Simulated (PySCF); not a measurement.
# C₅H₈Si: core binding energies at several levels of theory, part 2 of 4

PySCF 2.14.0. Atoms count from 0.

## (4) Core-electron binding energies: PBE0, X2C

The job: settings as JSON, then the geometry in Å.

```
{"job": {"kind": "xps", "xc": "PBE0"}, "charge": 0, "multiplicity": 1}
C     -2.865593     0.200017     0.180761
C     -1.582496     0.581998     0.170021
Si    -0.165566    -0.604134    -0.091257
C      1.189345    -0.118948    -1.281219
C      2.081015    -0.061227    -0.267995
C      1.374071    -0.412692     1.027260
H     -3.688503     0.907854     0.330587
H     -3.154092    -0.848432     0.038605
H     -1.353223     1.646583     0.313220
H     -0.749912    -1.978817    -0.211366
H      1.384392     0.082046    -2.337079
H      3.149160     0.195495    -0.342882
H      1.359808     0.401774     1.770581
H      1.760037    -1.318547     1.523694
```

Level: delta-SCF UKS PBE0, pcX-2 on the ionised atom, pcseg-1 elsewhere, spin-free X2C.

Standard output:

```text
ground state, core basis on atom 0 (C), 159 functions
  cycle   1  E = -484.96051074  |g| = 3.95e-01
  cycle   2  E = -484.95143844  |g| = 4.34e-01
  cycle   3  E = -485.00277974  |g| = 5.54e-02
  cycle   4  E = -485.00325318  |g| = 3.79e-02
  cycle   5  E = -485.00362340  |g| = 5.45e-03
  cycle   6  E = -485.00363091  |g| = 1.66e-03
  cycle   7  E = -485.00363265  |g| = 2.89e-04
  E(ground) = -485.00389188 Eh
hole in C 1s of atom 0
  cycle   1  E = -473.76981908  |g| = 1.51e+00
  cycle   2  E = -472.11048155  |g| = 2.01e+00
  cycle   3  E = -474.02751402  |g| = 7.05e-01
  cycle   4  E = -474.30553250  |g| = 2.81e-01
  cycle   5  E = -474.33847888  |g| = 1.23e-01
  cycle   6  E = -474.34503453  |g| = 3.46e-02
  cycle   7  E = -474.34567415  |g| = 1.34e-02
  cycle   8  E = -474.34578376  |g| = 6.33e-03
  cycle   9  E = -474.34582107  |g| = 2.57e-03
  cycle  10  E = -474.34583758  |g| = 1.32e-03
  cycle  11  E = -474.34584304  |g| = 7.40e-04
  cycle  12  E = -474.34584424  |g| = 2.46e-04
  E(ion) = -474.34608543 Eh   <S^2> = 0.7835   hole on atom = 1.000   binding energy = 290.014 eV
ground state, core basis on atom 1 (C), 159 functions
  cycle   1  E = -485.00450750  |g| = 5.91e-02
  cycle   2  E = -485.00436051  |g| = 2.93e-02
  cycle   3  E = -485.00430694  |g| = 3.25e-02
  cycle   4  E = -485.00458566  |g| = 1.21e-03
  cycle   5  E = -485.00458605  |g| = 3.51e-04
  E(ground) = -485.00480967 Eh
hole in C 1s of atom 1
  cycle   1  E = -473.78432090  |g| = 1.52e+00
  cycle   2  E = -471.78578736  |g| = 2.11e+00
  cycle   3  E = -474.02462282  |g| = 7.22e-01
  cycle   4  E = -474.32456186  |g| = 2.75e-01
  cycle   5  E = -474.35486905  |g| = 1.14e-01
  cycle   6  E = -474.36100615  |g| = 2.82e-02
  cycle   7  E = -474.36146826  |g| = 7.91e-03
  cycle   8  E = -474.36155308  |g| = 3.62e-03
  cycle   9  E = -474.36159443  |g| = 3.23e-03
  cycle  10  E = -474.36161736  |g| = 1.73e-03
  cycle  11  E = -474.36162455  |g| = 6.90e-04
  cycle  12  E = -474.36162526  |g| = 2.18e-04
  E(ion) = -474.36185465 Eh   <S^2> = 0.7888   hole on atom = 1.000   binding energy = 289.610 eV
ground state, core basis on atom 2 (Si), 170 functions
  cycle   1  E = -485.07244155  |g| = 2.09e-01
  cycle   2  E = -485.07248368  |g| = 3.36e-02
  cycle   3  E = -485.07246651  |g| = 2.97e-02
  cycle   4  E = -485.07265479  |g| = 7.34e-03
  cycle   5  E = -485.07266680  |g| = 1.33e-03
  cycle   6  E = -485.07266800  |g| = 2.19e-04
  E(ground) = -485.07286379 Eh
hole in Si 1s of atom 2
  cycle   1  E = -416.22408373  |g| = 4.39e+00
  cycle   2  E = -416.47929743  |g| = 1.99e+00
  cycle   3  E = -416.98590878  |g| = 7.46e-01
  cycle   4  E = -417.24485594  |g| = 3.38e-01
  cycle   5  E = -417.30108642  |g| = 1.30e-01
  cycle   6  E = -417.30964042  |g| = 1.60e-02
  cycle   7  E = -417.30973648  |g| = 8.75e-03
  cycle   8  E = -417.30977549  |g| = 2.47e-03
  cycle   9  E = -417.30977904  |g| = 5.46e-04
  cycle  10  E = -417.30977864  |g| = 1.69e-04
  E(ion) = -417.30995024 Eh   <S^2> = 0.7520   hole on atom = 1.000   binding energy = 1843.923 eV
hole in Si 2p of atom 2
  cycle   1  E = -480.83638676  |g| = 1.23e+00
  cycle   2  E = -480.74868657  |g| = 1.06e+00
  cycle   3  E = -481.12084365  |g| = 2.98e-01
  cycle   4  E = -481.16482882  |g| = 1.23e-01
  cycle   5  E = -481.17187620  |g| = 4.27e-02
  cycle   6  E = -481.17280766  |g| = 8.53e-03
  cycle   7  E = -481.17284867  |g| = 1.83e-03
  cycle   8  E = -481.17284913  |g| = 1.17e-03
  cycle   9  E = -481.17285041  |g| = 2.65e-04
  E(ion) = -481.17304803 Eh   <S^2> = 0.7526   hole on atom = 1.002   binding energy = 106.119 eV
  2p3/2 = 105.925 eV   2p1/2 = 106.541 eV
ground state, core basis on atom 3 (C), 159 functions
  cycle   1  E = -485.00530926  |g| = 5.98e-02
  cycle   2  E = -485.00527432  |g| = 2.17e-02
  cycle   3  E = -485.00525044  |g| = 2.38e-02
  cycle   4  E = -485.00539803  |g| = 4.53e-03
  cycle   5  E = -485.00540341  |g| = 4.99e-04
  E(ground) = -485.00550018 Eh
hole in C 1s of atom 3
  cycle   1  E = -473.79534509  |g| = 1.52e+00
  cycle   2  E = -473.13441517  |g| = 1.80e+00
  cycle   3  E = -474.31489416  |g| = 3.67e-01
  cycle   4  E = -474.36127793  |g| = 1.87e-01
  cycle   5  E = -474.37886572  |g| = 3.86e-02
  cycle   6  E = -474.37964758  |g| = 1.31e-02
  cycle   7  E = -474.37975951  |g| = 5.50e-03
  cycle   8  E = -474.37980496  |g| = 3.33e-03
  cycle   9  E = -474.37982801  |g| = 1.82e-03
  cycle  10  E = -474.37983998  |g| = 7.73e-04
  cycle  11  E = -474.37984009  |g| = 1.97e-04
  E(ion) = -474.37994017 Eh   <S^2> = 0.7829   hole on atom = 1.000   binding energy = 289.136 eV
ground state, core basis on atom 4 (C), 159 functions
  cycle   1  E = -485.00545048  |g| = 6.13e-02
  cycle   2  E = -485.00519990  |g| = 3.85e-02
  cycle   3  E = -485.00527004  |g| = 3.44e-02
  cycle   4  E = -485.00557550  |g| = 1.76e-03
  cycle   5  E = -485.00557660  |g| = 4.81e-04
  E(ground) = -485.00575603 Eh
hole in C 1s of atom 4
  cycle   1  E = -473.76525706  |g| = 1.52e+00
  cycle   2  E = -471.77402789  |g| = 2.17e+00
  cycle   3  E = -474.02471165  |g| = 7.03e-01
  cycle   4  E = -474.30228920  |g| = 2.95e-01
  cycle   5  E = -474.33432139  |g| = 1.45e-01
  cycle   6  E = -474.34391717  |g| = 3.36e-02
  cycle   7  E = -474.34453770  |g| = 1.15e-02
  cycle   8  E = -474.34464129  |g| = 6.15e-03
  cycle   9  E = -474.34469051  |g| = 3.38e-03
  cycle  10  E = -474.34472154  |g| = 2.10e-03
  cycle  11  E = -474.34473677  |g| = 1.08e-03
  cycle  12  E = -474.34473905  |g| = 2.97e-04
  E(ion) = -474.34483962 Eh   <S^2> = 0.7937   hole on atom = 1.000   binding energy = 290.098 eV
ground state, core basis on atom 5 (C), 159 functions
  cycle   1  E = -485.00419163  |g| = 5.88e-02
  cycle   2  E = -485.00416791  |g| = 1.84e-02
  cycle   3  E = -485.00415514  |g| = 1.94e-02
  cycle   4  E = -485.00424732  |g| = 3.32e-03
  cycle   5  E = -485.00425016  |g| = 1.92e-04
  E(ground) = -485.00429367 Eh
hole in C 1s of atom 5
  cycle   1  E = -473.79295231  |g| = 1.52e+00
  cycle   2  E = -473.28593938  |g| = 1.71e+00
  cycle   3  E = -474.32133849  |g| = 3.09e-01
  cycle   4  E = -474.34559168  |g| = 1.97e-01
  cycle   5  E = -474.36570650  |g| = 3.69e-02
  cycle   6  E = -474.36631879  |g| = 1.10e-02
  cycle   7  E = -474.36638690  |g| = 3.15e-03
  cycle   8  E = -474.36639311  |g| = 2.30e-03
  cycle   9  E = -474.36639608  |g| = 6.46e-04
  cycle  10  E = -474.36639641  |g| = 2.31e-04
  E(ion) = -474.36646284 Eh   <S^2> = 0.7639   hole on atom = 1.000   binding energy = 289.470 eV
```

It took 68 s on 1 thread of Arm Neoverse V1, shared host; peak memory 0.66 GiB.

The holes in one table. −ε is the ground-state orbital energy:

```
       hole  stands for                                     environment  ΔSCF (eV; 2p as the shell's mean)  −ε (eV)   ⟨S²⟩
  C1s on C0          C0                            terminal =CH2 carbon                             290.01    278.7  0.784
  C1s on C1          C1                                       alkene CH                             289.61    278.3  0.789
Si1s on Si2         Si2  silicon bonded to 3 C, H, in a 4-membered ring                            1843.92   1806.4  0.752
Si2p on Si2         Si2  silicon bonded to 3 C, H, in a 4-membered ring                             106.13     99.3  0.753
  C1s on C3          C3                                       alkene CH                             289.14    278.1  0.783
  C1s on C4          C4                                       alkene CH                             290.10    278.9  0.794
  C1s on C5          C5                    allylic sp3 CH2 bonded to Si                             289.47    278.1  0.764
```

With the spin-orbit splitting: Si2 2p3/2 105.92, 2p1/2 106.54 eV. The table gives each 2p level as the mean over the whole 2p shell (two parts 2p3/2, one part 2p1/2), which differs a little from the single hole in the log.

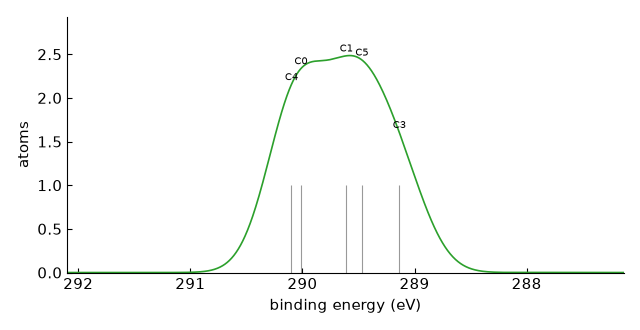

The C1s photoelectron lines, weighted by the number of atoms. Lines are broadened to a width of 0.60 eV (Gaussian).

## (5) Core holes by ΔSCF: PBE, X2C

Settings changed since step 4:

```diff
@@ -1,2 +1,2 @@
-{"job": {"kind": "xps", "xc": "PBE0"}, "charge": 0, "multiplicity": 1}
+{"job": {"kind": "xps", "xc": "PBE"}, "charge": 0, "multiplicity": 1}
 C     -2.865593     0.200017     0.180761
```

With the program's defaults for keys left out, this is: delta-SCF UKS PBE, pcX-2 on the ionised atom, pcseg-1 elsewhere, spin-free X2C.

Standard output:

```text
ground state, core basis on atom 0 (C), 159 functions
  cycle   1  E = -484.85889613  |g| = 5.80e-01
  cycle   2  E = -484.72037702  |g| = 8.97e-01
  cycle   3  E = -484.95025178  |g| = 1.26e-01
  cycle   4  E = -484.95367664  |g| = 6.77e-02
  cycle   5  E = -484.95484467  |g| = 1.86e-02
  cycle   6  E = -484.95493863  |g| = 5.08e-03
  cycle   7  E = -484.95494638  |g| = 1.23e-03
  cycle   8  E = -484.95494654  |g| = 7.57e-04
  cycle   9  E = -484.95494560  |g| = 1.70e-04
  E(ground) = -484.95523886 Eh
hole in C 1s of atom 0
  cycle   1  E = -473.73582633  |g| = 1.52e+00
  cycle   2  E = -471.29848067  |g| = 2.39e+00
  cycle   3  E = -473.83039335  |g| = 8.59e-01
  cycle   4  E = -474.18330562  |g| = 5.05e-01
  cycle   5  E = -474.28992135  |g| = 2.12e-01
  cycle   6  E = -474.30753894  |g| = 9.47e-02
  cycle   7  E = -474.31218168  |g| = 3.48e-02
  cycle   8  E = -474.31280218  |g| = 1.06e-02
  cycle   9  E = -474.31285952  |g| = 3.00e-03
  cycle  10  E = -474.31286666  |g| = 7.91e-04
  cycle  11  E = -474.31286629  |g| = 6.93e-04
  cycle  12  E = -474.31286664  |g| = 2.81e-04
  E(ion) = -474.31313618 Eh   <S^2> = 0.7722   hole on atom = 1.000   binding energy = 289.586 eV
ground state, core basis on atom 1 (C), 159 functions
  cycle   1  E = -484.95540627  |g| = 7.36e-02
  cycle   2  E = -484.95469264  |g| = 5.53e-02
  cycle   3  E = -484.95414397  |g| = 7.07e-02
  cycle   4  E = -484.95551993  |g| = 6.17e-03
  cycle   5  E = -484.95553046  |g| = 1.17e-03
  cycle   6  E = -484.95552981  |g| = 5.07e-04
  cycle   7  E = -484.95553165  |g| = 1.41e-04
  E(ground) = -484.95578516 Eh
hole in C 1s of atom 1
  cycle   1  E = -473.74807987  |g| = 1.53e+00
  cycle   2  E = -470.92510743  |g| = 2.49e+00
  cycle   3  E = -473.81647025  |g| = 8.73e-01
  cycle   4  E = -474.21974756  |g| = 4.64e-01
  cycle   5  E = -474.29805857  |g| = 2.32e-01
  cycle   6  E = -474.32198665  |g| = 7.86e-02
  cycle   7  E = -474.32566003  |g| = 1.54e-02
  cycle   8  E = -474.32577120  |g| = 1.05e-02
  cycle   9  E = -474.32582318  |g| = 4.68e-03
  cycle  10  E = -474.32583710  |g| = 1.48e-03
  cycle  11  E = -474.32583930  |g| = 8.39e-04
  cycle  12  E = -474.32583908  |g| = 3.02e-04
  E(ion) = -474.32610596 Eh   <S^2> = 0.7743   hole on atom = 1.000   binding energy = 289.248 eV
ground state, core basis on atom 2 (Si), 170 functions
  cycle   1  E = -485.02402135  |g| = 2.68e-01
  cycle   2  E = -485.02388193  |g| = 5.30e-02
  cycle   3  E = -485.02332178  |g| = 6.39e-02
  cycle   4  E = -485.02413953  |g| = 2.64e-02
  cycle   5  E = -485.02432009  |g| = 5.11e-03
  cycle   6  E = -485.02432643  |g| = 1.11e-03
  cycle   7  E = -485.02432638  |g| = 3.10e-04
  E(ground) = -485.02455162 Eh
hole in Si 1s of atom 2
  cycle   1  E = -416.20949570  |g| = 4.42e+00
  cycle   2  E = -415.69572324  |g| = 2.54e+00
  cycle   3  E = -416.25266617  |g| = 1.28e+00
  cycle   4  E = -417.02465711  |g| = 6.84e-01
  cycle   5  E = -417.22592084  |g| = 3.79e-01
  cycle   6  E = -417.30218591  |g| = 6.09e-02
  cycle   7  E = -417.30276540  |g| = 5.07e-02
  cycle   8  E = -417.30407724  |g| = 1.61e-02
  cycle   9  E = -417.30422781  |g| = 2.35e-03
  cycle  10  E = -417.30423063  |g| = 7.86e-04
  cycle  11  E = -417.30423049  |g| = 3.19e-04
  E(ion) = -417.30442298 Eh   <S^2> = 0.7515   hole on atom = 1.000   binding energy = 1842.759 eV
hole in Si 2p of atom 2
  cycle   1  E = -480.79779167  |g| = 1.24e+00
  cycle   2  E = -480.24140427  |g| = 1.47e+00
  cycle   3  E = -480.96637720  |g| = 5.28e-01
  cycle   4  E = -481.09280310  |g| = 2.82e-01
  cycle   5  E = -481.13066523  |g| = 1.08e-01
  cycle   6  E = -481.13652956  |g| = 3.02e-02
  cycle   7  E = -481.13702316  |g| = 8.93e-03
  cycle   8  E = -481.13706394  |g| = 3.32e-03
  cycle   9  E = -481.13706871  |g| = 7.30e-04
  cycle  10  E = -481.13707070  |g| = 2.90e-04
  E(ion) = -481.13729630 Eh   <S^2> = 0.7516   hole on atom = 1.002   binding energy = 105.778 eV
  2p3/2 = 105.583 eV   2p1/2 = 106.207 eV
ground state, core basis on atom 3 (C), 159 functions
  cycle   1  E = -484.95588473  |g| = 7.50e-02
  cycle   2  E = -484.95554798  |g| = 4.17e-02
  cycle   3  E = -484.95509694  |g| = 5.85e-02
  cycle   4  E = -484.95599336  |g| = 1.47e-02
  cycle   5  E = -484.95604837  |g| = 1.97e-03
  cycle   6  E = -484.95604919  |g| = 4.84e-04
  E(ground) = -484.95614431 Eh
hole in C 1s of atom 3
  cycle   1  E = -473.75850521  |g| = 1.53e+00
  cycle   2  E = -470.96732712  |g| = 2.46e+00
  cycle   3  E = -473.47236284  |g| = 1.16e+00
  cycle   4  E = -474.27074465  |g| = 3.85e-01
  cycle   5  E = -474.29038227  |g| = 3.15e-01
  cycle   6  E = -474.33975367  |g| = 7.75e-02
  cycle   7  E = -474.34274653  |g| = 3.00e-02
  cycle   8  E = -474.34320863  |g| = 8.74e-03
  cycle   9  E = -474.34325493  |g| = 2.46e-03
  cycle  10  E = -474.34325895  |g| = 1.37e-03
  cycle  11  E = -474.34325989  |g| = 4.63e-04
  E(ion) = -474.34336102 Eh   <S^2> = 0.7719   hole on atom = 1.000   binding energy = 288.789 eV
ground state, core basis on atom 4 (C), 159 functions
  cycle   1  E = -484.95598537  |g| = 7.62e-02
  cycle   2  E = -484.95489925  |g| = 6.92e-02
  cycle   3  E = -484.95481205  |g| = 7.04e-02
  cycle   4  E = -484.95615757  |g| = 6.12e-03
  cycle   5  E = -484.95616937  |g| = 1.84e-03
  cycle   6  E = -484.95617057  |g| = 5.48e-04
  cycle   7  E = -484.95617058  |g| = 1.55e-04
  E(ground) = -484.95637537 Eh
hole in C 1s of atom 4
  cycle   1  E = -473.73022367  |g| = 1.53e+00
  cycle   2  E = -470.93202614  |g| = 2.53e+00
  cycle   3  E = -473.62057636  |g| = 1.02e+00
  cycle   4  E = -474.19185484  |g| = 4.92e-01
  cycle   5  E = -474.25977902  |g| = 3.07e-01
  cycle   6  E = -474.30074810  |g| = 1.23e-01
  cycle   7  E = -474.30863628  |g| = 3.38e-02
  cycle   8  E = -474.30915508  |g| = 1.35e-02
  cycle   9  E = -474.30926005  |g| = 4.42e-03
  cycle  10  E = -474.30927245  |g| = 1.35e-03
  cycle  11  E = -474.30927468  |g| = 5.93e-04
  cycle  12  E = -474.30927406  |g| = 3.01e-04
  E(ion) = -474.30938551 Eh   <S^2> = 0.7765   hole on atom = 1.000   binding energy = 289.719 eV
ground state, core basis on atom 5 (C), 159 functions
  cycle   1  E = -484.95508029  |g| = 7.28e-02
  cycle   2  E = -484.95495327  |g| = 2.80e-02
  cycle   3  E = -484.95471375  |g| = 4.09e-02
  cycle   4  E = -484.95511775  |g| = 1.01e-02
  cycle   5  E = -484.95514554  |g| = 6.87e-04
  cycle   6  E = -484.95514583  |g| = 2.11e-04
  E(ground) = -484.95515808 Eh
hole in C 1s of atom 5
  cycle   1  E = -473.75518650  |g| = 1.53e+00
  cycle   2  E = -472.48528643  |g| = 2.18e+00
  cycle   3  E = -474.20434194  |g| = 4.90e-01
  cycle   4  E = -474.19474329  |g| = 4.87e-01
  cycle   5  E = -474.32571316  |g| = 9.41e-02
  cycle   6  E = -474.32949771  |g| = 3.59e-02
  cycle   7  E = -474.33017811  |g| = 1.14e-02
  cycle   8  E = -474.33023306  |g| = 6.29e-03
  cycle   9  E = -474.33025286  |g| = 1.09e-03
  cycle  10  E = -474.33025385  |g| = 4.16e-04
  E(ion) = -474.33031361 Eh   <S^2> = 0.7612   hole on atom = 1.000   binding energy = 289.117 eV
```

It took 35 s on 1 thread of Arm Neoverse V1, shared host; peak memory 0.61 GiB.

The holes in one table. −ε is the ground-state orbital energy:

```
       hole  stands for                                     environment  ΔSCF (eV; 2p as the shell's mean)  −ε (eV)   ⟨S²⟩
  C1s on C0          C0                            terminal =CH2 carbon                             289.59    269.4  0.772
  C1s on C1          C1                                       alkene CH                             289.25    269.1  0.774
Si1s on Si2         Si2  silicon bonded to 3 C, H, in a 4-membered ring                            1842.76   1783.2  0.751
Si2p on Si2         Si2  silicon bonded to 3 C, H, in a 4-membered ring                             105.79     93.8  0.752
  C1s on C3          C3                                       alkene CH                             288.79    268.8  0.772
  C1s on C4          C4                                       alkene CH                             289.72    269.6  0.777
  C1s on C5          C5                    allylic sp3 CH2 bonded to Si                             289.12    268.9  0.761
```

With the spin-orbit splitting: Si2 2p3/2 105.58, 2p1/2 106.21 eV. The table gives each 2p level as the mean over the whole 2p shell (two parts 2p3/2, one part 2p1/2), which differs a little from the single hole in the log.

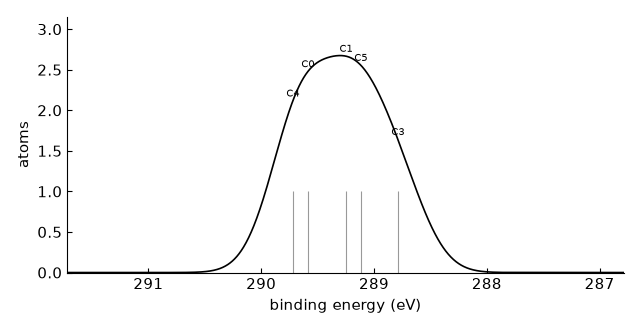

The C1s photoelectron lines, weighted by the number of atoms. Lines are broadened to a width of 0.60 eV (Gaussian).

(Part 2 of 4 ends here.)
